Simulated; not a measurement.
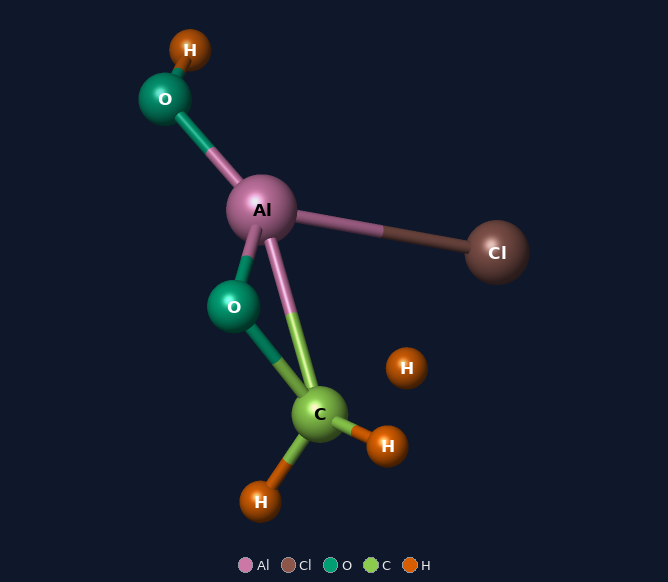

The structure as it stands in the input.

Input:

```yaml
crystal:
  periodic: [false, false, false]
  atoms:
    - {symbol: Al, position_ang: [-0.551430, -0.623063, 0.433288]}
    - {symbol: Cl, position_ang: [1.719423, -1.419467, -0.547939]}
    - {symbol: O, position_ang: [-1.167771, 0.717673, -0.375587]}
    - {symbol: C, position_ang: [0.119156, 1.221302, -0.771011]}
    - {symbol: H, position_ang: [1.065803, 0.213611, -0.677660]}
    - {symbol: O, position_ang: [-1.076467, -1.476174, 1.775559]}
    - {symbol: H, position_ang: [0.120883, 1.488225, -1.839708]}
    - {symbol: H, position_ang: [0.402756, 2.104424, -0.173903]}
    - {symbol: H, position_ang: [-0.632452, -2.226631, 2.177060]}
basis:
  gaussian: {orbitals: def2-SVP}
hamiltonian: {xc: pbe0, dispersion: d4}
saddle:
  f_tol: 0.04
  max_steps: 70
  order_check: false
  mode_guess:
    - [-0.5826, 1.1075, -0.1455]
    - [0.5032, 0.6194, -0.4511]
    - [0.0000, 0.0000, 0.0000]
    - [-0.9744, -0.0738, 0.4557]
    - [1.0537, -1.6531, 0.1409]
    - [0.0000, 0.0000, 0.0000]
    - [0.0000, 0.0000, 0.0000]
    - [0.0000, 0.0000, 0.0000]
    - [0.0000, 0.0000, 0.0000]
```

What the program printed (its end):

```
mean field -24293.16059360 eV, -892.7571853190 hartree, gradient 1.3e-6 eV, S^2 0.000000; 0 other end points of the search recorded, 0 dependent functions left out
the calculation of the forces begins
reference -24293.16063049 eV, -892.7571866747 hartree; 28, 28 occupied and 70, 70 virtual orbitals, 995 factors
saddle step  70: F+E_penalty+E_count = -24293.25201173 eV  max|allowed force component| = 7.032e-2 eV/Å  curvature = +0.0175 eV/Å²  mode residual = 1.92e-1 eV/Å²  Δτ_max = 0.0518 Å  (1 rotations, 4 force calls, 66 SCF iters)  cluster: 3 rotations left out, max|force component along them| = 3.038e-8 eV/Å
Error: the saddle search did not converge after 70 steps: max|allowed force component| = 7.03e-2 eV/Å (threshold 4.0e-2). At the last step the curvature along the mode is +0.018 eV/Å² (extrapolated from the last rotation, not read by a force call), not resolved as negative, so the search is still climbing. That curvature's residual is 1.92e-1 eV/Å². Where the curvature misses the negative of `saddle.curvature_tol` by less than that, a larger `saddle.rotation.max_rotations` or a tighter `saddle.rotation.residual_tol` may find a negative one. To go on, start nearer the saddle, give a better `saddle.mode_guess`, or set a larger `saddle.max_steps` (a set value also replaces the default of 250 for a search that goes on from a second negative curvature), or search again from the last step's geometry and mode. From 61 of its steps before the last this search moved with no negative curvature along its mode to follow. A search started from a geometry of this one does not count those moves and, where it converges, warns only of its own. Where this run's directory can be resumed (`checkpoint.write`), a resume goes on for up to `saddle.max_steps` more
F+E_penalty+E_count at the last step = -24293.25201173 eV
to start another search from the last step: its geometry and its mode (saddle.mode_guess, Cartesian):
  atoms:
    - { symbol: Al, position_ang: [-1.46168337, 0.31160404, 0.79801781] }
    - { symbol: Cl, position_ang: [4.38292501, -2.92303952, -1.82345954] }
    - { symbol: O, position_ang: [-2.28987955, 1.50939627, -0.09377807] }
    - { symbol: C, position_ang: [-0.83052986, 1.66522845, -0.34882392] }
    - { symbol: H, position_ang: [3.89644730, -2.04971702, -1.01583850] }
    - { symbol: O, position_ang: [-1.70122570, -1.02870578, 1.79126778] }
    - { symbol: H, position_ang: [-0.55799601, 1.48429088, -1.40081203] }
    - { symbol: H, position_ang: [-0.43381060, 2.63675913, -0.01489124] }
    - { symbol: H, position_ang: [-1.00434622, -1.60591645, 2.10841671] }
  mode_guess:
    - [-0.18433571, 0.12734221, 0.08543223]
    - [0.54124259, -0.18888549, -0.23741046]
    - [-0.16422904, 0.13366272, 0.07660548]
    - [-0.15487404, 0.08448404, 0.06188083]
    - [0.42123037, -0.44416468, -0.03467609]
    - [-0.11935089, 0.07020911, 0.03159428]
    - [-0.16773387, 0.01498671, 0.07083414]
    - [-0.12743385, 0.09208810, 0.00496012]
    - [-0.04451557, 0.11027728, -0.05922054]
```

The run did not converge.

Time and hardware: the run behind this (9 atoms in its input) lasted 3.6 min of wall time on 4 threads (processor not recorded). The program was a development build.
